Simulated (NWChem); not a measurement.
BH5S: single-point calculation

The run: single-point calculation of BH5S. Method and program: revPBE/STO-3G, RKS, dispersion D3(BJ) (NWChem 7.3.0).

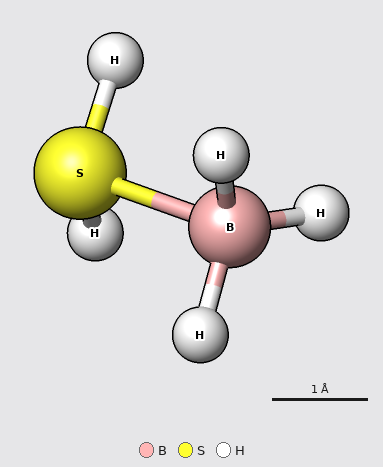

Figure 1. The structure (ball-and-stick view, seen at a tilt).

### Results in brief

| quantity | value |
| --- | --- |
| outcome | converged |
| total energy | −421.225806 hartree |
| dispersion energy | −0.010048 hartree |
| basis functions | 19 |
| dipole moment | 4.94 D |
| hardware | 1 thread of Intel Xeon (Sapphire Rapids), 16 GiB of memory available, shared host |
| wall time | 2 s |
| peak memory | 0.12 GiB |

### Input
```
start job
memory 2200 mb
geometry noautosym nocenter noautoz
 B       -0.201630      -3.037730       4.876100
 S       -1.048560      -1.922610       6.268880
 H        0.789280      -3.400600       5.462910
 H       -0.023820      -2.330060       3.920210
 H       -1.036320      -3.901480       4.752920
 H       -0.286250      -0.813550       6.296430
 H       -2.042280      -1.293710       5.613980
end
basis "ao basis" spherical bse
 * library STO-3G
end
dft
 xc revpbe cpbe96
 disp vdw 4
 grid fine
 convergence energy 1e-08
 iterations 100
 mulliken
 noprint "final vectors analysis"
end
task dft
```

Run as:
```bash
nwchem job.nw > job.out
```

### Output
```
Northwest Computational Chemistry Package (NWChem) 7.3.0
             --------------------------------------------------------

           Job information
           ---------------

    nwchem branch   = 7.3.0
    use scalapack   = T
    input           = job.nw
    prefix          = job.
    data base       = ./job.db
    status          = startup
    nproc           =        1

           Memory information
           ------------------

    heap     =     72089600 doubles =      550.0 Mbytes
    stack    =     72089597 doubles =      550.0 Mbytes
    global   =    144179200 doubles =     1100.0 Mbytes (distinct from heap & stack)
    total    =    288358397 doubles =     2200.0 Mbytes
    verify   = yes
    hardfail = no

           Directory information
           ---------------------

  0 permanent = .
  0 scratch   = .

                                NWChem Input Module
                                -------------------

 Scaling coordinates for geometry "geometry" by  1.889725989
 (inverse scale =  0.529177249)

                             Geometry "geometry" -> ""
                             -------------------------

 Output coordinates in angstroms (scale by  1.889725989 to convert to a.u.)

  No.       Tag          Charge          X              Y              Z
 ---- ---------------- ---------- -------------- -------------- --------------
    1 B                    5.0000    -0.20163000    -3.03773000     4.87610000
    2 S                   16.0000    -1.04856000    -1.92261000     6.26888000
    3 H                    1.0000     0.78928000    -3.40060000     5.46291000
    4 H                    1.0000    -0.02382000    -2.33006000     3.92021000
    5 H                    1.0000    -1.03632000    -3.90148000     4.75292000
    6 H                    1.0000    -0.28625000    -0.81355000     6.29643000
    7 H                    1.0000    -2.04228000    -1.29371000     5.61398000

      Atomic Mass
      -----------

      B                 11.009310
      S                 31.972070
      H                  1.007825

 Effective nuclear repulsion energy (a.u.)      54.7452679927

            Nuclear Dipole moment (a.u.)
            ----------------------------
        X                 Y               Z
 ---------------- ---------------- ----------------
   -38.5211194142  -109.0179332332   284.8365652245

            XYZ format geometry
            -------------------
     7
 geometry
 B                    -0.20163000    -3.03773000     4.87610000
 S                    -1.04856000    -1.92261000     6.26888000
 H                     0.78928000    -3.40060000     5.46291000
 H                    -0.02382000    -2.33006000     3.92021000
 H                    -1.03632000    -3.90148000     4.75292000
 H                    -0.28625000    -0.81355000     6.29643000
 H                    -2.04228000    -1.29371000     5.61398000

 ==============================================================================
                                internuclear distances
 ------------------------------------------------------------------------------
       center one      |      center two      | atomic units |  angstroms
 ------------------------------------------------------------------------------
    2 S                |   1 B                |     3.73221  |     1.97500
    3 H                |   1 B                |     2.28174  |     1.20744
    4 H                |   1 B                |     2.27250  |     1.20256
    5 H                |   1 B                |     2.28176  |     1.20745
    6 H                |   2 S                |     2.54369  |     1.34606
    7 H                |   2 S                |     2.54369  |     1.34606
 ------------------------------------------------------------------------------
                         number of included internuclear distances:          6
 ==============================================================================

 ==============================================================================
                                 internuclear angles
 ------------------------------------------------------------------------------
        center 1       |       center 2       |       center 3       |  degrees
 ------------------------------------------------------------------------------
    2 S                |   1 B                |   3 H                |   100.30
    2 S                |   1 B                |   4 H                |   106.96
    2 S                |   1 B                |   5 H                |   100.33
    3 H                |   1 B                |   4 H                |   116.22
    3 H                |   1 B                |   5 H                |   113.70
    4 H                |   1 B                |   5 H                |   116.24
    1 B                |   2 S                |   6 H                |   103.70
    1 B                |   2 S                |   7 H                |   103.73
    6 H                |   2 S                |   7 H                |    92.47
 ------------------------------------------------------------------------------
                            number of included internuclear angles:          9
 ==============================================================================

 Summary of "ao basis" -> "" (spherical)
 ------------------------------------------------------------------------------
       Tag                 Description            Shells   Functions and Types
 ---------------- ------------------------------  ------  ---------------------
 *                           STO-3G                   on all atoms

  pbe96 is a nonlocal functional; adding pw91lda local functional.

                                 NWChem DFT Module
                                 -----------------

                      Basis "ao basis" -> "ao basis" (spherical)
                      -----
  [basis functions not shown]

 Summary of "ao basis" -> "ao basis" (spherical)
 ------------------------------------------------------------------------------
       Tag                 Description            Shells   Functions and Types
 ---------------- ------------------------------  ------  ---------------------
 B                           STO-3G                  3        5   2s1p
 S                           STO-3G                  5        9   3s2p
 H                           STO-3G                  1        1   1s

 Summary of "ao basis" -> "ao basis" (spherical)
 ------------------------------------------------------------------------------
       Tag                 Description            Shells   Functions and Types
 ---------------- ------------------------------  ------  ---------------------
 B                           STO-3G                  3        5   2s1p
 S                           STO-3G                  5        9   3s2p
 H                           STO-3G                  1        1   1s

  Caching 1-el integrals
  itol2e modified to match energy
  convergence criterion.
  tol_rho modified to match energy
  convergence criterion.

            General Information
            -------------------
          SCF calculation type: DFT
          Wavefunction type:  closed shell.
          No. of atoms     :     7
          No. of electrons :    26
           Alpha electrons :    13
            Beta electrons :    13
          Charge           :     0
          Spin multiplicity:     1
          Use of symmetry is: off; symmetry adaption is: off
          Maximum number of iterations: 100
          AO basis - number of functions:    19
                     number of shells:    13
          Convergence on energy requested:  1.00D-08
          Convergence on density requested:  1.00D-05
          Convergence on gradient requested:  5.00D-04

              XC Information
              --------------
                        RevPBE Exchange Functional  1.000
            Perdew 1991 LDA Correlation Functional  1.000 local
           PerdewBurkeErnz. Correlation Functional  1.000 non-local

             Grid Information
             ----------------
          Grid used for XC integration:  fine
          Radial quadrature: Mura-Knowles
          Angular quadrature: Lebedev.
          Tag              B.-S. Rad. Rad. Pts. Rad. Cut. Ang. Pts.
          ---              ---------- --------- --------- ---------
          B                   0.85       70           8.0       590
          S                   1.00      123           8.0       770
          H                   0.35       60          10.0       590
          Grid pruning is: on
          Number of quadrature shells:   493
          Spatial weights used:  Erf1

          Convergence Information
          -----------------------
          Convergence aids based upon iterative change in
          total energy or number of iterations.
          Levelshifting, if invoked, occurs when the
          HOMO/LUMO gap drops below (HL_TOL):  1.00D-02
          DIIS, if invoked, will attempt to extrapolate
          using up to (NFOCK): 10 stored Fock matrices.

                    Damping( 0%)  Levelshifting(0.5)       DIIS
                  --------------- ------------------- ---------------
          dE  on:    start            ASAP                start
          dE off:    2 iters        100 iters           100 iters

      Screening Tolerance Information
      -------------------------------
          Density screening/tol_rho:  1.00D-11
          AO Gaussian exp screening on grid/accAOfunc:  18
          CD Gaussian exp screening on grid/accCDfunc:  20
          XC Gaussian exp screening on grid/accXCfunc:  20
          Schwarz screening/accCoul:  1.00D-09

      Dispersion Parameters
      ---------------------

           DFT-D3BJ Model
          s6 scale factor  :        1.000000000000
          s8 scale factor  :        2.355000000000
          a1 parameter     :        0.523800000000
          a2 parameter     :        3.501600000000
              vdW contrib  :       -0.010047932245

      Superposition of Atomic Density Guess
      -------------------------------------

 Sum of atomic energies:        -419.60283350

      Non-variational initial energy
      ------------------------------

 Total energy =    -419.564860
 1-e energy   =    -692.323004
 2-e energy   =     218.012876
 HOMO         =      -0.184240
 LUMO         =       0.385684

   Time after variat. SCF:      0.0

     ---------------------------------------------
      Total Density - Mulliken Population Analysis
     ---------------------------------------------

    Atom       Charge   Shell Charges
 -----------   ------   -------------------------------------------------------
    1 B    5     5.09   1.99  1.13  1.97
    2 S   16    15.68   2.00  2.00  5.96  1.78  3.95
    3 H    1     1.16   1.16
    4 H    1     1.15   1.15
    5 H    1     1.16   1.16
    6 H    1     0.89   0.89
    7 H    1     0.89   0.89
   Time prior to 1st pass:      0.0

 Grid_pts file          = ./job.gridpts.0
 Record size in doubles =  12289        No. of grid_pts per rec  =   3070
 Max. records in memory =    137        Max. recs in file   = *********

           Memory utilization after 1st SCF pass:
           Heap Space remaining (MW):       36.85            36850128
          Stack Space remaining (MW):       72.09            72089300

   convergence    iter        energy       DeltaE   RMS-Dens  Diis-err    time
 ---------------- ----- ----------------- --------- --------- ---------  ------
 d= 0,ls=0.0,diis     1   -421.1947815723 -4.76D+02  4.16D-02  1.60D-01     0.3
 d= 0,ls=0.0,diis     2   -421.2217724834 -2.70D-02  1.52D-02  1.38D-02     0.5
 d= 0,ls=0.0,diis     3   -421.2251595331 -3.39D-03  4.34D-03  2.90D-03     0.7
 d= 0,ls=0.0,diis     4   -421.2257629132 -6.03D-04  1.01D-03  1.89D-04     0.9
 d= 0,ls=0.0,diis     5   -421.2258060651 -4.32D-05  2.95D-05  8.74D-08     1.1
 d= 0,ls=0.0,diis     6   -421.2258060847 -1.95D-08  6.68D-06  7.24D-09     1.3
 d= 0,ls=0.0,diis     7   -421.2258060864 -1.77D-09  2.35D-07  3.40D-12     1.4

         Total DFT energy =     -421.225806086421
      One electron energy =     -689.762159411565
           Coulomb energy =      245.421286177095
    Exchange-Corr. energy =      -31.620152912423
 Nuclear repulsion energy =       54.745267992717

    Dispersion correction =       -0.010047932245

 Numeric. integr. density =       26.000000785614

     Total iterative time =      1.4s

     ---------------------------------------------
      Total Density - Mulliken Population Analysis
     ---------------------------------------------

    Atom       Charge   Shell Charges
 -----------   ------   -------------------------------------------------------
    1 B    5     5.14   1.98  0.97  2.19
    2 S   16    15.70   2.00  1.99  5.95  1.86  3.90
    3 H    1     1.09   1.09
    4 H    1     1.09   1.09
    5 H    1     1.09   1.09
    6 H    1     0.94   0.94
    7 H    1     0.94   0.94

     -------------------------------------------
      Total Density - Lowdin Population Analysis
     -------------------------------------------

    Atom       Charge   Shell Charges
 -----------   ------   -------------------------------------------------------
    1 B    5     5.26   1.98  0.92  2.36
    2 S   16    15.52   2.00  1.99  5.92  1.71  3.91
    3 H    1     1.08   1.08
    4 H    1     1.08   1.08
    5 H    1     1.08   1.08
    6 H    1     0.99   0.99
    7 H    1     0.99   0.99

 center of mass
 --------------
 x =  -1.50972530 y =  -4.20065667 z =  11.03293347

 moments of inertia (a.u.)
 ------------------
         138.319528759673          34.847211253625          39.587332734864
          34.847211253625         115.585264414027         -56.048164994796
          39.587332734864         -56.048164994796         100.922429904275

     Multipole analysis of the density
     ---------------------------------

     L   x y z        total         alpha         beta         nuclear
     -   - - -        -----         -----         ----         -------
     0   0 0 0     -0.000000    -13.000000    -13.000000     26.000000

     1   1 0 0     -0.782628     18.869246     18.869246    -38.521119
     1   0 1 0      1.503053     55.260493     55.260493   -109.017933
     1   0 0 1      0.954305   -141.941130   -141.941130    284.836565

     2   2 0 0    -12.903804    -48.849825    -48.849825     84.795845
     2   1 1 0      1.674873    -69.883374    -69.883374    141.441621
     2   1 0 1     -8.566048    217.236204    217.236204   -443.038456
     2   0 2 0    -27.924840   -263.637382   -263.637382    499.349924
     2   0 1 1     11.447591    586.992004    586.992004  -1162.536416
     2   0 0 2      3.468796  -1581.366518  -1581.366518   3166.201831

 Task  times  cpu:        1.4s     wall:        1.4s
 Total times  cpu:        1.5s     wall:        1.5s
```

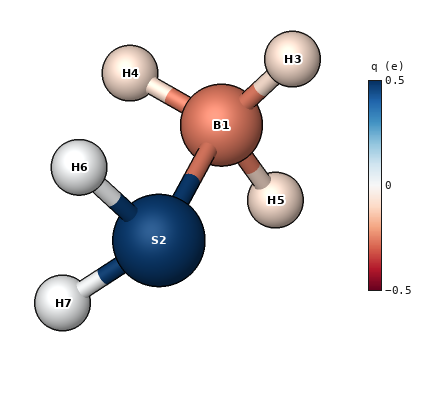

Figure 2. Löwdin charges, as the colour of each atom (ball-and-stick view, seen at a tilt; atoms are numbered from 1 in the order of the input). By element: B −0.26, S +0.48 and H −0.08 to +0.01 e.
